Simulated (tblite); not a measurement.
# C$_{5}$H$_{10}$OSi: geometry relaxation (part 1 of 2)

The run: geometry relaxation of C$_{5}$H$_{10}$OSi, SMILES CC#CC[SiH2]OC. Method and program: GFN2-xTB geometry optimisation, gas phase (tblite 0.8.0).

It belongs to a series of runs on one base structure; here: constitutional isomer.

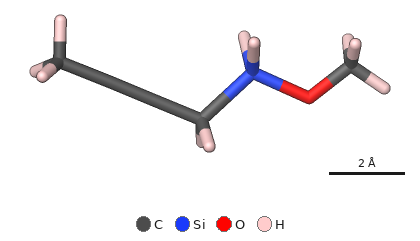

The starting structure (stick view, seen on its broad side).

The input:
```
{"job": {"kind": "relax", "xc": "GFN2-xTB", "basis": "xTB"}, "charge": 0, "multiplicity": 1}
C      4.038000     0.591700     0.170600
C      2.692100    -0.001400     0.089500
C      1.612500    -0.503500     0.043000
C      0.269900    -1.113900    -0.045300
Si    -1.149000     0.059100     0.258400
O     -2.646800    -0.679800     0.154000
C     -3.796800     0.122300     0.354300
H      3.968400     1.670300     0.388800
H      4.569300     0.466100    -0.773600
H      4.619900     0.126400     0.966700
H      0.207000    -1.932500     0.698100
H      0.144200    -1.589200    -1.020100
H     -1.132900     1.158500    -0.741400
H     -1.039200     0.686800     1.591200
H     -3.875900     0.916900    -0.396900
H     -3.811900     0.556500     1.375700
H     -4.675800    -0.522000     0.263900
```

The first line tells a small driver script what to run in tblite; the rest is the geometry in Å.

Hardware: 1 CPU thread, shared host.

Launched with:
```bash
OMP_NUM_THREADS=1 python <driver script> task.json out
```

Log:
```
step      E/eV     max force
  0    -587.01803    1.979
  1    -587.00468    4.315
  2    -587.09648    0.362
  3    -587.10707    0.299
  4    -587.12520    0.440
  5    -587.13456    0.281
  6    -587.14638    0.230
  7    -587.15512    0.255
  8    -587.16311    0.249
  9    -587.16942    0.179
 10    -587.17451    0.178
 11    -587.17886    0.149
 12    -587.18356    0.213
 13    -587.18935    0.262
 14    -587.19620    0.226
 15    -587.20316    0.253
 16    -587.20975    0.230
 17    -587.21522    0.158
 18    -587.21862    0.122
 19    -587.22034    0.078
 20    -587.22125    0.074
 21    -587.22200    0.061
 22    -587.22284    0.071
 23    -587.22365    0.076
 24    -587.22435    0.064
 25    -587.22496    0.064
 26    -587.22554    0.051
 27    -587.22608    0.057
 28    -587.22654    0.058
 29    -587.22690    0.041
 30    -587.22718    0.040
 31    -587.22742    0.035
 32    -587.22764    0.033
 33    -587.22781    0.035
 34    -587.22796    0.027
 35    -587.22809    0.028
 36    -587.22820    0.024
 37    -587.22829    0.021
 38    -587.22833    0.018
 39    -587.22836    0.019
 40    -587.22840    0.024
 41    -587.22847    0.032
 42    -587.22859    0.042
 43    -587.22879    0.047
 44    -587.22907    0.039
 45    -587.22938    0.047
 46    -587.22974    0.049
 47    -587.23023    0.067
 48    -587.23089    0.069
 49    -587.23147    0.047
 50    -587.23175    0.028
 51    -587.23194    0.024
 52    -587.23206    0.027
 53    -587.23214    0.021
 54    -587.23222    0.014
 55    -587.23227    0.016
 56    -587.23229    0.014
 57    -587.23232    0.011
 58    -587.23234    0.011
 59    -587.23237    0.011
 60    -587.23238    0.006
```

Trajectory as extended XYZ (Å, eV, eV/Å), 29 of the 61 frames kept, from step=0 to step=60:
```
17
Properties=species:S:1:pos:R:3:forces:R:3 step=0 energy=-587.01803
C     4.0380    0.5917    0.1706   -0.5700   0.1390   0.0400
C     2.6921   -0.0014    0.0895    1.4370   0.6220   0.1140
C     1.6125   -0.5035    0.0430   -1.8570  -0.6680  -0.1500
C     0.2699   -1.1139   -0.0453    0.9320  -0.6790   0.2790
Si   -1.1490    0.0591    0.2584   -1.0970   0.8170   0.0270
O    -2.6468   -0.6798    0.1540    0.5680   0.8750   0.1630
C    -3.7968    0.1223    0.3543   -0.0040  -0.3910   0.2930
H     3.9684    1.6703    0.3888   -0.0810  -0.3800  -0.0980
H     4.5693    0.4661   -0.7736   -0.0940  -0.0440   0.0280
H     4.6199    0.1264    0.9667   -0.1010  -0.0730  -0.0340
H     0.2070   -1.9325    0.6981    0.1880   0.2720  -0.2440
H     0.1442   -1.5892   -1.0201    0.1890   0.0370  -0.0610
H    -1.1329    1.1585   -0.7414    0.0300  -0.1920   0.1320
H    -1.0392    0.6868    1.5912    0.0120  -0.1030  -0.0810
H    -3.8759    0.9169   -0.3969    0.1700  -0.0900   0.2180
H    -3.8119    0.5565    1.3757    0.1550  -0.0900  -0.5730
H    -4.6758   -0.5220    0.2639    0.1210  -0.0510  -0.0540
17
Properties=species:S:1:pos:R:3:forces:R:3 step=2 energy=-587.09648
C     4.0283    0.5954    0.1715   -0.1600  -0.2130  -0.0350
C     2.6942   -0.0013    0.0908   -0.1800  -0.0850   0.0350
C     1.6000   -0.5046    0.0410    0.0140   0.1080  -0.0180
C     0.2861   -1.1297   -0.0397   -0.2300   0.2390  -0.0790
Si   -1.1725    0.0781    0.2589    0.3150   0.1790   0.0020
O    -2.6339   -0.6583    0.1581    0.0110   0.3320   0.0950
C    -3.7966    0.1132    0.3601    0.0450  -0.0630  -0.1430
H     3.9662    1.6620    0.3866   -0.1190  -0.0060  -0.0170
H     4.5667    0.4652   -0.7726   -0.1480  -0.0220   0.0860
H     4.6171    0.1248    0.9655   -0.1630  -0.0160  -0.0860
H     0.2117   -1.9273    0.6933    0.1610  -0.1640   0.1390
H     0.1491   -1.5885   -1.0216    0.1780   0.0050  -0.0240
H    -1.1321    1.1542   -0.7386    0.0260   0.0320  -0.0440
H    -1.0389    0.6844    1.5895    0.0110  -0.0010   0.0450
H    -3.8716    0.9140   -0.3907    0.0980  -0.1460   0.2360
H    -3.8080    0.5545    1.3620    0.0940   0.0190  -0.1430
H    -4.6728   -0.5240    0.2625    0.0450  -0.1970  -0.0490
17
Properties=species:S:1:pos:R:3:forces:R:3 step=4 energy=-587.12520
C     4.0157    0.5865    0.1704   -0.0890   0.0670   0.0200
C     2.6855   -0.0057    0.0934    0.1610   0.0790   0.0250
C     1.5927   -0.4995    0.0391   -0.4310  -0.0850  -0.0170
C     0.2769   -1.1227   -0.0404    0.0310  -0.1370   0.0730
Si   -1.1600    0.0938    0.2596    0.0760   0.0730   0.0410
O    -2.6253   -0.6340    0.1643    0.2580  -0.0590  -0.0220
C    -3.7954    0.1065    0.3559   -0.0140  -0.0360   0.0990
H     3.9574    1.6572    0.3845   -0.1350  -0.0890  -0.0210
H     4.5564    0.4628   -0.7682   -0.1050  -0.0670  -0.0560
H     4.6060    0.1223    0.9606   -0.0960  -0.0910   0.0320
H     0.2235   -1.9330    0.6980    0.0830   0.1110  -0.0880
H     0.1617   -1.5876   -1.0235    0.0780   0.0320   0.0190
H    -1.1298    1.1567   -0.7418    0.0640   0.1500  -0.1160
H    -1.0376    0.6844    1.5930    0.0580   0.0680   0.1120
H    -3.8649    0.9067   -0.3771   -0.0240   0.1170  -0.1130
H    -3.8016    0.5554    1.3501   -0.0200   0.0330   0.0570
H    -4.6682   -0.5377    0.2587    0.1050  -0.1660  -0.0460
17
Properties=species:S:1:pos:R:3:forces:R:3 step=6 energy=-587.14638
C     3.9980    0.5802    0.1701    0.0010   0.0350   0.0090
C     2.6720   -0.0116    0.0970   -0.0660   0.0040  -0.0130
C     1.5727   -0.4922    0.0372   -0.0010   0.0570   0.0410
C     0.2685   -1.1239   -0.0381    0.0780  -0.1050   0.0020
Si   -1.1424    0.1163    0.2628   -0.0330   0.0260   0.0150
O    -2.6017   -0.6123    0.1697    0.0640  -0.2140  -0.0530
C    -3.7922    0.0977    0.3559    0.1290   0.0590   0.0290
H     3.9387    1.6480    0.3813   -0.1220   0.0130   0.0160
H     4.5382    0.4558   -0.7673   -0.0870  -0.0720  -0.0980
H     4.5877    0.1135    0.9578   -0.0600  -0.0850   0.0720
H     0.2406   -1.9332    0.6986   -0.0450   0.0610  -0.0420
H     0.1792   -1.5850   -1.0244   -0.0700  -0.0040   0.0010
H    -1.1225    1.1691   -0.7524    0.1060   0.1410  -0.0550
H    -1.0317    0.6894    1.6042    0.1050   0.1140   0.0960
H    -3.8600    0.9053   -0.3698   -0.1050   0.0650  -0.1830
H    -3.7968    0.5581    1.3424   -0.1060  -0.0270   0.1750
H    -4.6553   -0.5632    0.2518    0.2130  -0.0680  -0.0130
17
Properties=species:S:1:pos:R:3:forces:R:3 step=9 energy=-587.16942
C     3.9792    0.5740    0.1702    0.0140  -0.0210  -0.0050
C     2.6552   -0.0144    0.0994   -0.0130   0.0270  -0.0150
C     1.5518   -0.4800    0.0402    0.1220  -0.0080   0.0230
C     0.2633   -1.1280   -0.0381   -0.0600   0.1150  -0.0320
Si   -1.1250    0.1421    0.2672   -0.0320   0.0030  -0.0120
O    -2.5739   -0.6082    0.1706   -0.0550   0.1190   0.0190
C    -3.7734    0.0958    0.3562    0.0560   0.0120  -0.0420
H     3.9053    1.6407    0.3802    0.0000   0.0130   0.0170
H     4.5073    0.4403   -0.7756   -0.0540  -0.0110   0.0190
H     4.5599    0.0962    0.9612   -0.0360   0.0240  -0.0150
H     0.2513   -1.9313    0.6983   -0.1280  -0.0430   0.0380
H     0.1873   -1.5838   -1.0264   -0.1420  -0.0280  -0.0150
H    -1.1009    1.1966   -0.7657    0.0970  -0.0300   0.1480
H    -1.0121    0.7083    1.6234    0.0890   0.0570  -0.1190
H    -3.8658    0.9049   -0.3787   -0.0030  -0.1510   0.0370
H    -3.8034    0.5545    1.3507   -0.0180  -0.1200  -0.0620
H    -4.6130   -0.5957    0.2436    0.1620   0.0420   0.0150
17
Properties=species:S:1:pos:R:3:forces:R:3 step=11 energy=-587.17886
C     3.9737    0.5724    0.1704   -0.0290   0.0180   0.0030
C     2.6508   -0.0116    0.0989    0.0180   0.0230   0.0000
C     1.5491   -0.4779    0.0434   -0.0770  -0.1210  -0.0270
C     0.2595   -1.1245   -0.0396   -0.0580   0.0080   0.0170
Si   -1.1222    0.1510    0.2683    0.0960   0.0040   0.0150
O    -2.5655   -0.6033    0.1708    0.0790   0.1230   0.0160
C    -3.7612    0.0969    0.3550   -0.0560  -0.0640   0.0010
H     3.8920    1.6390    0.3814    0.0670  -0.0050   0.0020
H     4.4916    0.4328   -0.7792    0.0140   0.0240   0.0330
H     4.5470    0.0903    0.9631    0.0160   0.0430  -0.0220
H     0.2438   -1.9310    0.6990   -0.1180   0.0470  -0.0320
H     0.1774   -1.5852   -1.0276   -0.1020   0.0280   0.0440
H    -1.0840    1.2069   -0.7601    0.0690  -0.0140   0.1230
H    -0.9964    0.7216    1.6225    0.0630   0.0410  -0.1290
H    -3.8702    0.8959   -0.3840    0.0460  -0.0420   0.0290
H    -3.8091    0.5440    1.3528    0.0460  -0.0340  -0.0610
H    -4.5832   -0.6054    0.2416   -0.0760  -0.0780  -0.0130
17
Properties=species:S:1:pos:R:3:forces:R:3 step=13 energy=-587.18935
C     3.9636    0.5710    0.1706   -0.0490   0.0310   0.0060
C     2.6414   -0.0090    0.0985   -0.0500  -0.0180   0.0130
C     1.5434   -0.4832    0.0447   -0.0920  -0.1330  -0.0550
C     0.2499   -1.1202   -0.0402    0.0170  -0.1280   0.0290
Si   -1.1103    0.1643    0.2710    0.1070   0.0270   0.0260
O    -2.5483   -0.5855    0.1729    0.1190  -0.0660  -0.0170
C    -3.7512    0.0915    0.3530   -0.0840  -0.1080   0.0160
H     3.8816    1.6366    0.3827    0.0890   0.0200  -0.0070
H     4.4739    0.4261   -0.7804    0.0760   0.0450   0.0050
H     4.5326    0.0869    0.9630    0.0620   0.0280   0.0040
H     0.2258   -1.9277    0.6979   -0.1020   0.0580  -0.0280
H     0.1582   -1.5843   -1.0258   -0.0700   0.0500   0.0310
H    -1.0578    1.2188   -0.7440    0.0590   0.1070  -0.0180
H    -0.9723    0.7411    1.6119    0.0630   0.0820   0.0280
H    -3.8710    0.8818   -0.3865    0.0180   0.0990  -0.0440
H    -3.8113    0.5294    1.3496    0.0400   0.0660   0.0470
H    -4.5552   -0.6254    0.2376   -0.2040  -0.1610  -0.0360
17
Properties=species:S:1:pos:R:3:forces:R:3 step=15 energy=-587.20316
C     3.9452    0.5696    0.1711   -0.0050   0.0040   0.0000
C     2.6220   -0.0074    0.0991   -0.0650  -0.0390   0.0250
C     1.5322   -0.5001    0.0424    0.0780  -0.0780  -0.0550
C     0.2354   -1.1210   -0.0402    0.0320  -0.1180  -0.0020
Si   -1.0847    0.1868    0.2765   -0.0460   0.0880   0.0030
O    -2.5168   -0.5630    0.1754   -0.0320  -0.1600  -0.0190
C    -3.7420    0.0755    0.3497   -0.0260  -0.0680  -0.0120
H     3.8727    1.6352    0.3841    0.0600   0.0340  -0.0180
H     4.4530    0.4199   -0.7809    0.0820   0.0580   0.0100
H     4.5154    0.0845    0.9625    0.0510   0.0180   0.0000
H     0.1915   -1.9214    0.6967   -0.0650  -0.0760   0.0760
H     0.1245   -1.5800   -1.0222   -0.0410  -0.0040  -0.0700
H    -1.0143    1.2451   -0.7221    0.0490   0.1970  -0.1510
H    -0.9314    0.7767    1.5996    0.0650   0.1150   0.2110
H    -3.8707    0.8659   -0.3912   -0.0330   0.0410   0.0040
H    -3.8116    0.5122    1.3470   -0.0060   0.0490   0.0220
H    -4.5275   -0.6664    0.2292   -0.0960  -0.0600  -0.0250
17
Properties=species:S:1:pos:R:3:forces:R:3 step=17 energy=-587.21522
C     3.9322    0.5700    0.1716    0.0500  -0.0130  -0.0040
C     2.6064   -0.0067    0.1011    0.0160  -0.0250   0.0190
C     1.5281   -0.5242    0.0360    0.1390  -0.0570  -0.0290
C     0.2247   -1.1286   -0.0401   -0.0560   0.0300  -0.0090
Si   -1.0675    0.2086    0.2812   -0.1100   0.1130  -0.0010
O    -2.4952   -0.5557    0.1758   -0.0860  -0.0160   0.0140
C    -3.7383    0.0577    0.3462    0.0330   0.0090  -0.0230
H     3.8737    1.6372    0.3842   -0.0070   0.0060  -0.0210
H     4.4447    0.4206   -0.7796    0.0310   0.0430   0.0260
H     4.5077    0.0860    0.9618    0.0010   0.0100  -0.0170
H     0.1545   -1.9213    0.7006   -0.0050  -0.1260   0.0730
H     0.0899   -1.5768   -1.0232   -0.0010  -0.0500  -0.0670
H    -0.9753    1.2784   -0.7112    0.0030   0.0940  -0.1000
H    -0.8934    0.8137    1.6003    0.0140   0.0400   0.1350
H    -3.8725    0.8543   -0.3944   -0.0510  -0.1030   0.0800
H    -3.8119    0.5000    1.3450   -0.0400  -0.0470  -0.0810
H    -4.5148   -0.7012    0.2213    0.0680   0.0900   0.0050
17
Properties=species:S:1:pos:R:3:forces:R:3 step=19 energy=-587.22034
C     3.9305    0.5704    0.1716    0.0230  -0.0040  -0.0020
C     2.6037   -0.0076    0.1029    0.0440  -0.0240   0.0000
C     1.5315   -0.5377    0.0317    0.0210  -0.0680  -0.0060
C     0.2194   -1.1315   -0.0397   -0.0360   0.0540   0.0120
Si   -1.0672    0.2216    0.2830    0.0050   0.0480   0.0070
O    -2.4912   -0.5558    0.1763    0.0160   0.0740   0.0180
C    -3.7366    0.0514    0.3447    0.0190   0.0060   0.0010
H     3.8747    1.6383    0.3829   -0.0310  -0.0050  -0.0100
H     4.4454    0.4239   -0.7781    0.0210   0.0200   0.0010
H     4.5067    0.0872    0.9610    0.0070   0.0000   0.0020
H     0.1418   -1.9267    0.7044    0.0120  -0.0120  -0.0370
H     0.0785   -1.5779   -1.0263    0.0070  -0.0180   0.0350
H    -0.9629    1.2951   -0.7139   -0.0330  -0.0040  -0.0100
H    -0.8807    0.8280    1.6085   -0.0310  -0.0200  -0.0020
H    -3.8762    0.8470   -0.3924   -0.0450  -0.0520   0.0100
H    -3.8142    0.4947    1.3412   -0.0420  -0.0410  -0.0240
H    -4.5100   -0.7085    0.2187    0.0420   0.0480   0.0050
17
Properties=species:S:1:pos:R:3:forces:R:3 step=21 energy=-587.22200
C     3.9296    0.5695    0.1715   -0.0030  -0.0050  -0.0010
C     2.6034   -0.0101    0.1035    0.0120  -0.0400  -0.0120
C     1.5330   -0.5442    0.0304    0.0030  -0.0340   0.0030
C     0.2156   -1.1294   -0.0388    0.0330   0.0010   0.0090
Si   -1.0655    0.2307    0.2842    0.0580   0.0050   0.0020
O    -2.4866   -0.5496    0.1779    0.0430   0.0380   0.0050
C    -3.7335    0.0497    0.3442   -0.0090   0.0040   0.0090
H     3.8702    1.6375    0.3818   -0.0240  -0.0070  -0.0020
H     4.4443    0.4248   -0.7780    0.0290   0.0120  -0.0080
H     4.5045    0.0863    0.9610    0.0250   0.0050   0.0100
H     0.1397   -1.9287    0.7032   -0.0090   0.0370  -0.0460
H     0.0762   -1.5791   -1.0251   -0.0120   0.0120   0.0470
H    -0.9598    1.3014   -0.7159   -0.0340  -0.0040   0.0030
H    -0.8774    0.8323    1.6117   -0.0310  -0.0110  -0.0110
H    -3.8803    0.8414   -0.3916   -0.0340   0.0230  -0.0450
H    -3.8178    0.4902    1.3389   -0.0320   0.0000   0.0450
H    -4.5026   -0.7107    0.2176   -0.0150  -0.0370  -0.0060
17
Properties=species:S:1:pos:R:3:forces:R:3 step=24 energy=-587.22435
C     3.9284    0.5674    0.1710    0.0130  -0.0110  -0.0040
C     2.6051   -0.0194    0.1023    0.0330  -0.0300  -0.0210
C     1.5385   -0.5611    0.0285    0.0220   0.0340   0.0100
C     0.2136   -1.1260   -0.0372    0.0390  -0.0260  -0.0110
Si   -1.0545    0.2455    0.2863   -0.0010  -0.0180  -0.0070
O    -2.4751   -0.5346    0.1808   -0.0260   0.0040  -0.0040
C    -3.7310    0.0468    0.3439   -0.0350   0.0120  -0.0010
H     3.8616    1.6356    0.3803   -0.0260  -0.0220   0.0080
H     4.4472    0.4288   -0.7780    0.0110  -0.0020   0.0070
H     4.5055    0.0874    0.9618    0.0180   0.0190  -0.0050
H     0.1295   -1.9279    0.6978   -0.0210   0.0050   0.0520
H     0.0657   -1.5790   -1.0187   -0.0200   0.0230  -0.0430
H    -0.9564    1.3129   -0.7163   -0.0100   0.0120  -0.0040
H    -0.8735    0.8410    1.6147   -0.0050   0.0170   0.0200
H    -3.8912    0.8341   -0.3958   -0.0010   0.0240   0.0030
H    -3.8278    0.4819    1.3407   -0.0090   0.0210   0.0080
H    -4.4926   -0.7214    0.2146    0.0160  -0.0620  -0.0070
17
Properties=species:S:1:pos:R:3:forces:R:3 step=26 energy=-587.22554
C     3.9316    0.5661    0.1704    0.0270  -0.0050  -0.0030
C     2.6115   -0.0267    0.0997    0.0430  -0.0200  -0.0160
C     1.5442   -0.5668    0.0283   -0.0100   0.0210   0.0020
C     0.2173   -1.1264   -0.0370   -0.0320   0.0060  -0.0050
Si   -1.0511    0.2479    0.2862   -0.0400  -0.0020   0.0050
O    -2.4748   -0.5293    0.1816   -0.0370   0.0150   0.0000
C    -3.7345    0.0477    0.3441   -0.0100  -0.0070  -0.0060
H     3.8577    1.6335    0.3801   -0.0250  -0.0110   0.0090
H     4.4537    0.4321   -0.7773    0.0080  -0.0070   0.0010
H     4.5109    0.0905    0.9620    0.0160   0.0100  -0.0020
H     0.1249   -1.9267    0.6984    0.0000  -0.0020   0.0510
H     0.0611   -1.5772   -1.0182    0.0060   0.0160  -0.0440
H    -0.9606    1.3160   -0.7180    0.0050  -0.0030   0.0140
H    -0.8767    0.8426    1.6174    0.0070   0.0090  -0.0080
H    -3.8970    0.8346   -0.3978    0.0020  -0.0110   0.0470
H    -3.8336    0.4814    1.3430   -0.0060   0.0060  -0.0460
H    -4.4915   -0.7272    0.2135    0.0460  -0.0130   0.0000
17
Properties=species:S:1:pos:R:3:forces:R:3 step=28 energy=-587.22654
C     3.9348    0.5643    0.1697    0.0070  -0.0060  -0.0020
C     2.6182   -0.0352    0.0963    0.0030  -0.0300  -0.0060
C     1.5472   -0.5687    0.0286   -0.0370   0.0000  -0.0060
C     0.2184   -1.1266   -0.0371   -0.0490   0.0300   0.0080
Si   -1.0500    0.2509    0.2867   -0.0270   0.0060   0.0110
O    -2.4751   -0.5230    0.1823   -0.0040  -0.0100  -0.0030
C    -3.7373    0.0477    0.3440    0.0140  -0.0210  -0.0030
H     3.8506    1.6304    0.3806   -0.0090   0.0020   0.0030
H     4.4580    0.4335   -0.7771    0.0220  -0.0010  -0.0090
H     4.5154    0.0930    0.9623    0.0240   0.0000   0.0070
H     0.1217   -1.9250    0.7022    0.0140   0.0220  -0.0060
H     0.0583   -1.5742   -1.0207    0.0240   0.0130   0.0110
H    -0.9628    1.3192   -0.7184    0.0140  -0.0100   0.0230
H    -0.8780    0.8453    1.6195    0.0120   0.0030  -0.0260
H    -3.9019    0.8345   -0.3967   -0.0130  -0.0110   0.0270
H    -3.8392    0.4814    1.3423   -0.0120  -0.0010  -0.0310
H    -4.4853   -0.7353    0.2122    0.0160   0.0120   0.0010
17
Properties=species:S:1:pos:R:3:forces:R:3 step=30 energy=-587.22718
C     3.9353    0.5621    0.1691   -0.0130  -0.0150  -0.0020
C     2.6206   -0.0429    0.0938   -0.0140  -0.0260   0.0020
C     1.5461   -0.5703    0.0285   -0.0190   0.0120  -0.0040
C     0.2150   -1.1246   -0.0367   -0.0010   0.0220   0.0070
Si   -1.0490    0.2560    0.2881   -0.0040   0.0040   0.0020
O    -2.4726   -0.5175    0.1830    0.0130  -0.0360  -0.0050
C    -3.7368    0.0454    0.3434    0.0060  -0.0100   0.0000
H     3.8436    1.6278    0.3811    0.0020  -0.0110  -0.0060
H     4.4598    0.4334   -0.7776    0.0200   0.0070   0.0030
H     4.5176    0.0939    0.9627    0.0160   0.0010  -0.0030
H     0.1186   -1.9223    0.7043    0.0060   0.0280  -0.0280
H     0.0560   -1.5712   -1.0214    0.0140   0.0110   0.0320
H    -0.9595    1.3235   -0.7163    0.0140   0.0050   0.0090
H    -0.8746    0.8504    1.6192    0.0120   0.0100  -0.0050
H    -3.9062    0.8322   -0.3948   -0.0170   0.0020  -0.0130
H    -3.8440    0.4797    1.3397   -0.0090  -0.0030   0.0120
H    -4.4768   -0.7436    0.2105   -0.0270   0.0010  -0.0020
```

The GFN2-xTB geometry optimisation behind this (17 atoms in its input) took 0.31 s (wall time) on one thread of Arm Neoverse V2, with a peak memory of 0.18 GiB. The machine was shared, so the time is rough.
